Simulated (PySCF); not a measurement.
```yaml
atoms:
  - { symbol: C, position_ang: [-3.0719, -0.0460, -0.9044] }
  - { symbol: C, position_ang: [-1.7800, -0.8492, -0.7885] }
  - { symbol: C, position_ang: [-0.6073, -0.0108, -0.2751] }
  - { symbol: B, position_ang: [0.8048, -0.8769, -0.3105] }
  - { symbol: N, position_ang: [1.9605, 0.2040, 0.0775] }
  - { symbol: C, position_ang: [3.3272, -0.3071, 0.0667] }
  - { symbol: C, position_ang: [-0.8673, 0.4689, 1.1040] }
  - { symbol: C, position_ang: [-0.4331, 1.6006, 1.6358] }
  - { symbol: F, position_ang: [0.2983, 2.5050, 0.9076] }
  - { symbol: H, position_ang: [-3.3727, 0.3409, 0.0674] }
  - { symbol: H, position_ang: [-3.8780, -0.6658, -1.2931] }
  - { symbol: H, position_ang: [-2.9358, 0.7989, -1.5772] }
  - { symbol: H, position_ang: [-1.9338, -1.6978, -0.1189] }
  - { symbol: H, position_ang: [-1.5170, -1.2514, -1.7680] }
  - { symbol: H, position_ang: [-0.4995, 0.8590, -0.9340] }
  - { symbol: H, position_ang: [0.8476, -1.7334, 0.5152] }
  - { symbol: H, position_ang: [1.0503, -1.2592, -1.4098] }
  - { symbol: H, position_ang: [1.7190, 0.5553, 1.0022] }
  - { symbol: H, position_ang: [1.8638, 0.9820, -0.5712] }
  - { symbol: H, position_ang: [3.4005, -1.1390, 0.7641] }
  - { symbol: H, position_ang: [3.5599, -0.6802, -0.9285] }
  - { symbol: H, position_ang: [4.0515, 0.4615, 0.3432] }
  - { symbol: H, position_ang: [-1.4172, -0.1918, 1.7586] }
  - { symbol: H, position_ang: [-0.5817, 1.9523, 2.6444] }
```

Geometry: GFN2-xTB.

Computed with PySCF, PBE0/pcSseg-1, SCF density, gas phase, non-relativistic.

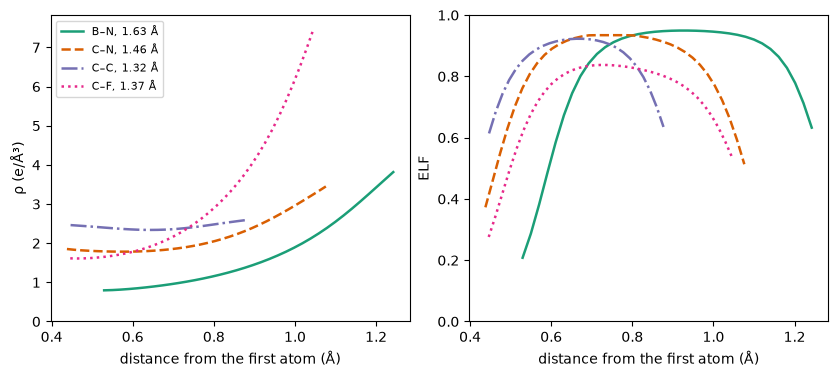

C$_{6}$H$_{15}$BFN (SMILES CC[C@H]([BH2-][NH2+]C)/C=C\F). Total electron density and electron localisation function along straight lines between neighbouring atoms. The curves leave out the atomic cores.

Q: Compare the contacts.

A: B–N (1.63 Å): ρ is about 1.2 e/Å³ halfway; the ELF peaks at about 0.95 between the atoms: a shared but strongly polarised pair.
C–N (1.46 Å): ρ is about 1.9 e/Å³ halfway; the ELF peaks at about 0.95 between the atoms, as expected for a shared electron pair.
C–C (1.32 Å): ρ is about 2.3 e/Å³ halfway; the ELF peaks at about 0.90 between the atoms (a short, multiple covalent bond).
C–F (1.37 Å): ρ at the midpoint is about 2.1 e/Å³, with its minimum of 1.6 e/Å³ about 0.5 Å from C; the ELF peaks at about 0.85 between the atoms: a polar covalent bond.

Time and hardware: the PBE0/pcSseg-1 NMR shielding run behind this (24 atoms in its input) took 71 s (wall time) on one thread of Arm Neoverse V1, with a peak memory of 1.1 GiB. The host was shared, so the time is rough.
